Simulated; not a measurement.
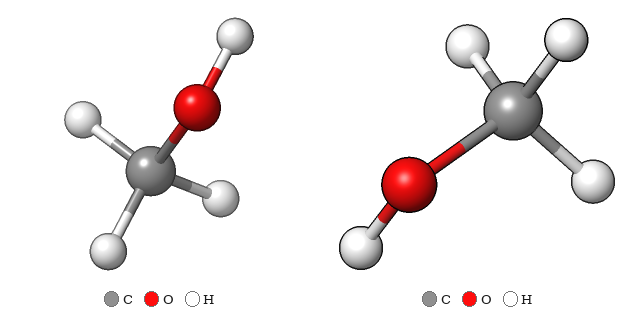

Source: calculation with the program.

The same structure drawn twice, from different directions.

Description:

Formula CH₄O. The point group is Cs. Coordination: 1 C tetrahedral; 1 O bent.

The PBE0-D4/def2-TZVP relaxation behind this (6 atoms in its input) took 2.4 s (wall time) on 2 threads (processor not recorded). The program was a development build.
